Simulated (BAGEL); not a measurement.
# C5H6O2 (furfuryl alcohol) at HF/STO-3G (density fitting with cc-pvqz-jkfit)

Aim: the energy change on altering one bond length of C5H6O2 (furfuryl alcohol) at HF/STO-3G (density fitting with cc-pvqz-jkfit), from 2 runs. 

Program for the calculation: BAGEL 1.2.2.

1 further run of the same task is left out (set aside as unsound or not needed).

## (1) The molecule

C5H6O2 has 13 atoms, charge 0, and is taken as a singlet. SMILES: `OCc1ccco1`. Geometry: relaxed at PBE0-D4/def2-TZVP. This is one conformer, not always the lowest.

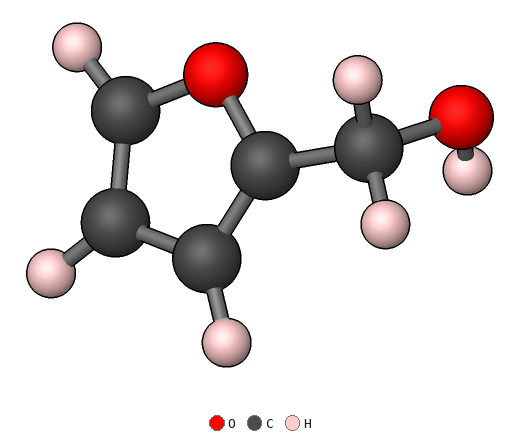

The structure, seen from a chosen angle (oxygen red, carbon dark grey, hydrogen pink).

## (2) A single-point energy at HF/STO-3G (density fitting with cc-pvqz-jkfit)

Contents of calc.json:

```json
{ "bagel": [

{
  "title": "molecule",
  "basis": "sto-3g",
  "df_basis": "cc-pvqz-jkfit",
  "angstrom": "true",
  "geometry": [
    { "atom": "O", "xyz": [      -2.114680,       1.453340,       0.058350 ] },
    { "atom": "C", "xyz": [      -1.008810,       1.190010,      -0.784510 ] },
    { "atom": "C", "xyz": [      -0.033780,       0.239270,      -0.204740 ] },
    { "atom": "C", "xyz": [       0.275490,      -1.051250,      -0.494030 ] },
    { "atom": "C", "xyz": [       1.274480,      -1.449250,       0.441400 ] },
    { "atom": "C", "xyz": [       1.492540,      -0.369200,       1.227330 ] },
    { "atom": "O", "xyz": [       0.709390,       0.661410,       0.848310 ] },
    { "atom": "H", "xyz": [      -2.485530,       0.608960,       0.329680 ] },
    { "atom": "H", "xyz": [      -1.328990,       0.792970,      -1.756110 ] },
    { "atom": "H", "xyz": [      -0.535460,       2.158950,      -0.959920 ] },
    { "atom": "H", "xyz": [      -0.156440,      -1.644230,      -1.285080 ] },
    { "atom": "H", "xyz": [       1.764040,      -2.406820,       0.516830 ] },
    { "atom": "H", "xyz": [       2.147760,      -0.184170,       2.062470 ] }
  ]
},

{
  "title": "hf"
},

{
  "title": "print",
  "file": "orbitals.molden",
  "orbitals": "true"
}

]}
```

The run is started by

```sh
$ BAGEL_NUM_THREADS=1 BAGEL calc.json > calc.out
```

Standard output:

```text
* using 1 threads per process

  ===============================================================
  ===============================================================

  *** Geometry ***

  { "atom" : "O", "xyz" : [     -3.996166,      2.746415,      0.110266 ] },
  { "atom" : "C", "xyz" : [     -1.906375,      2.248793,     -1.482509 ] },
  { "atom" : "C", "xyz" : [     -0.063835,      0.452155,     -0.386903 ] },
  { "atom" : "C", "xyz" : [      0.520601,     -1.986575,     -0.933581 ] },
  { "atom" : "C", "xyz" : [      2.408418,     -2.738686,      0.834125 ] },
  { "atom" : "C", "xyz" : [      2.820492,     -0.697687,      2.319318 ] },
  { "atom" : "O", "xyz" : [      1.340553,      1.249884,      1.603074 ] },
  { "atom" : "H", "xyz" : [     -4.696971,      1.150768,      0.623005 ] },
  { "atom" : "H", "xyz" : [     -2.511427,      1.498496,     -3.318567 ] },
  { "atom" : "H", "xyz" : [     -1.011873,      4.079824,     -1.813986 ] },
  { "atom" : "H", "xyz" : [     -0.295629,     -3.107144,     -2.428449 ] },
  { "atom" : "H", "xyz" : [      3.333552,     -4.548231,      0.976667 ] },
  { "atom" : "H", "xyz" : [      4.058678,     -0.348031,      3.897503 ] },

  Number of auxiliary basis functions:     1048

  Since a DF basis is specified, we compute 2- and 3-index integrals:
    o Being stored without compression. Storage requirement is 0.014 GB

  Number of basis functions:       41
  Number of electrons      :       52

    * METHOD: MOLECULE                             1.42

  *** RHF ***

  === Nuclear Repulsion ===
   291.5351565552

      * DIIS with orbital gradients will be used.

  === RHF iteration (sto-3g) ===
      0       -338.06449275          0.01297941           0.13
      1       -338.15181361          0.00405068           0.13
      2       -338.15948473          0.00090916           0.13
      3       -338.16006584          0.00022161           0.13
      4       -338.16009474          0.00005473           0.13
      5       -338.16009716          0.00002398           0.13
      6       -338.16009763          0.00000869           0.13
      7       -338.16009774          0.00000245           0.13
      8       -338.16009774          0.00000105           0.13
      9       -338.16009775          0.00000038           0.13
     10       -338.16009775          0.00000013           0.13
     11       -338.16009775          0.00000005           0.13
     12       -338.16009775          0.00000002           0.13
     13       -338.16009775          0.00000001           0.13
    * SCF iteration converged.

    * Permanent dipole moment:
           (   -0.158112,     0.654010,     0.186788) a.u.

    * METHOD: HF                                   2.08

    * METHOD: PRINT                                0.00

  ===============================================================
```

Run time: 3.9 s. Hardware: 1 thread of Arm Neoverse V1, shared host; peak memory 0.13 GiB.

## (3) The distorted shape

Contents of input.json:

```json
{ "bagel" : [

{
  "title" : "molecule",
  "basis" : "sto-3g",
  "df_basis" : "cc-pvqz-jkfit",
  "angstrom" : "true",
  "geometry" : [
    { "atom" : "O", "xyz" : [   -2.311276,    1.397823,   -0.192230 ] },
    { "atom" : "C", "xyz" : [   -1.205406,    1.134493,   -1.035090 ] },
    { "atom" : "C", "xyz" : [   -0.230376,    0.183753,   -0.455320 ] },
    { "atom" : "C", "xyz" : [    0.078894,   -1.106767,   -0.744610 ] },
    { "atom" : "C", "xyz" : [    1.077884,   -1.504767,    0.190820 ] },
    { "atom" : "C", "xyz" : [    1.295944,   -0.424717,    0.976750 ] },
    { "atom" : "O", "xyz" : [    0.512794,    0.605893,    0.597730 ] },
    { "atom" : "H", "xyz" : [   -2.682126,    0.553443,    0.079100 ] },
    { "atom" : "H", "xyz" : [   -1.525586,    0.737453,   -2.006690 ] },
    { "atom" : "H", "xyz" : [   -0.732056,    2.103433,   -1.210500 ] },
    { "atom" : "H", "xyz" : [   -0.353036,   -1.699747,   -1.535660 ] },
    { "atom" : "H", "xyz" : [    1.567444,   -2.462337,    0.266250 ] },
    { "atom" : "H", "xyz" : [    2.147760,   -0.184170,    2.062470 ] }
  ]
},
{ "title" : "hf" },
{ "title" : "print", "file" : "orbitals.molden", "orbitals" : "true" }

]}
```

The run is started by

```sh
$ BAGEL_NUM_THREADS=1 BAGEL input.json > input.out
```

Standard output:

```text
* using 1 threads per process

  ===============================================================
  ===============================================================

  *** Geometry ***

  { "atom" : "O", "xyz" : [     -4.367679,      2.641503,     -0.363262 ] },
  { "atom" : "C", "xyz" : [     -2.277887,      2.143881,     -1.956037 ] },
  { "atom" : "C", "xyz" : [     -0.435348,      0.347243,     -0.860430 ] },
  { "atom" : "C", "xyz" : [      0.149088,     -2.091487,     -1.407109 ] },
  { "atom" : "C", "xyz" : [      2.036906,     -2.843598,      0.360598 ] },
  { "atom" : "C", "xyz" : [      2.448979,     -0.802599,      1.845790 ] },
  { "atom" : "O", "xyz" : [      0.969040,      1.144972,      1.129546 ] },
  { "atom" : "H", "xyz" : [     -5.068484,      1.045856,      0.149477 ] },
  { "atom" : "H", "xyz" : [     -2.882940,      1.393584,     -3.792095 ] },
  { "atom" : "H", "xyz" : [     -1.383385,      3.974912,     -2.287513 ] },
  { "atom" : "H", "xyz" : [     -0.667141,     -3.212056,     -2.901977 ] },
  { "atom" : "H", "xyz" : [      2.962040,     -4.653143,      0.503140 ] },
  { "atom" : "H", "xyz" : [      4.058678,     -0.348031,      3.897503 ] },

  Number of auxiliary basis functions:     1048

  Since a DF basis is specified, we compute 2- and 3-index integrals:
    o Being stored without compression. Storage requirement is 0.014 GB

  Number of basis functions:       41
  Number of electrons      :       52

    * METHOD: MOLECULE                             1.43

  *** RHF ***

  === Nuclear Repulsion ===
   290.1546815840

      * DIIS with orbital gradients will be used.

  === RHF iteration (sto-3g) ===
      0       -338.00463317          0.01320950           0.13
      1       -338.09482834          0.00418092           0.13
      2       -338.10296240          0.00096587           0.13
      3       -338.10361628          0.00025059           0.13
      4       -338.10365197          0.00006223           0.13
      5       -338.10365503          0.00002576           0.13
      6       -338.10365559          0.00000891           0.13
      7       -338.10365571          0.00000236           0.13
      8       -338.10365571          0.00000098           0.13
      9       -338.10365572          0.00000040           0.13
     10       -338.10365572          0.00000013           0.13
     11       -338.10365572          0.00000006           0.13
     12       -338.10365572          0.00000002           0.13
     13       -338.10365572          0.00000001           0.13
    * SCF iteration converged.

    * Permanent dipole moment:
           (   -0.194393,     0.636198,     0.138343) a.u.

    * METHOD: HF                                   2.08

    * METHOD: PRINT                                0.00

  ===============================================================
```

Run time: 3.9 s. Hardware: 1 thread of Arm Neoverse V1, shared host; peak memory 0.13 GiB.

## (4) Summary of results

At HF/STO-3G (density fitting with cc-pvqz-jkfit):

```
                                                          quantity          value
                                         first shape: total energy  -338.16010 Eh
                                        first shape: dipole moment         1.77 D
                                          first shape: HOMO energy       -7.17 eV
                                          first shape: LUMO energy        7.59 eV
                                        first shape: HOMO–LUMO gap       14.76 eV
                                     distorted shape: total energy  -338.10366 Eh
                                    distorted shape: dipole moment         1.73 D
                                      distorted shape: HOMO energy       -7.08 eV
                                      distorted shape: LUMO energy        7.69 eV
                                    distorted shape: HOMO–LUMO gap       14.77 eV
energy change with the C6–H13 bond stretched from 1.078 to 1.401 Å       1.536 eV
```

**Reading.** With the C6–H13 bond stretched from 1.078 to 1.401 Å the energy rises by 1.54 eV (35 kcal/mol). The first shape isn't relaxed at this level, so the change isn't measured from a minimum. The minimal basis adds a large error of its own.
